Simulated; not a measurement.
The input:

```
crystal:
  lattice:
    - [4.9352804844, 0.0, 0.0]
    - [0.0, 4.9352804844, 0.0]
    - [0.0, 0.0, 4.9352804844]
  atoms:
    - { symbol: Cd, position: [0.5, 0.0, 0.0] }
    - { symbol: Cd, position: [0.0, 0.5, 0.0] }
    - { symbol: Cd, position: [0.0, 0.0, 0.5] }
    - { symbol: Cu, position: [0.0, 0.0, 0.0] }
    - { symbol: Cu, position: [0.5, 0.5, 0.5] }
basis:
  ecutwfc: 420
kpoints:
  mp_grid: { grid: [8, 8, 8] }
  band_path:
    path:
      - [[0.0, 0.0, 0.0], [0.0, 0.5, 0.0], [0.5, 0.5, 0.0], [0.0, 0.0, 0.0], [0.5, 0.5, 0.5], [0.0, 0.5, 0.0]]
      - [[0.5, 0.5, 0.5], [0.5, 0.5, 0.0]]
    npoints: 14
hamiltonian:
  xc: pbe
scf:
  occupations: { method: gaussian, width: 0.1 }
  n_extra_bands: 12
output:
  forces: true
  stress: true
  eigenvalues: true
  populations: true
  dos: { projected: true, de: 0.02, nscf_kmesh: { grid: [10, 10, 10] } }
  bader: true
  write_density: true
  write_potential: true
  elf: true
  volumetric_format: npy
```

Launched with:
```bash
dft run input.yaml --threads 1 --pin off --max-ram 2048MiB --backend cpu --events-out ev --progress --plain --runs-dir out
```

What does the calculation give for the electronic structure? The path is Γ–X–M–Γ–R–X|R–M.

A metal: 6 bands cross the Fermi level along this path. Bands cross the Fermi level on every line of the path. The density of states at the Fermi level is about 1.9 per eV and cell (mean within 0.25 eV), or 0.37 per atom. Over the range shown, the centre of the Cu 3d weight lies 2.3 eV below the Fermi level, and the shell is essentially full.

The structure is an invented one, so it need not be a known or stable phase.

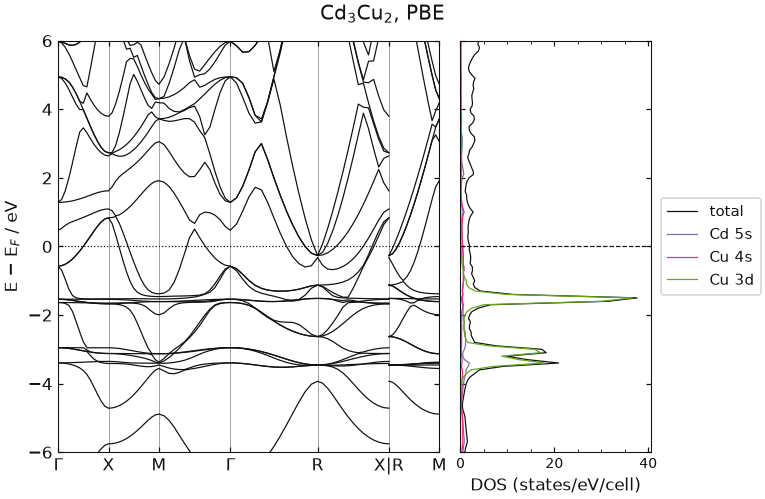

Band structure and density of states. Energies are counted from the Fermi level. The partial curves are projected on Löwdin-orthogonalised atomic shells; they sum to less than the total at higher energies, where shells without a projector contribute.

The PBE single point behind this (5 atoms in its input) needed 76 s on one thread of Arm Neoverse V2, with a peak memory of 0.61 GiB. The host was shared, so the time is rough. The program was a development build.
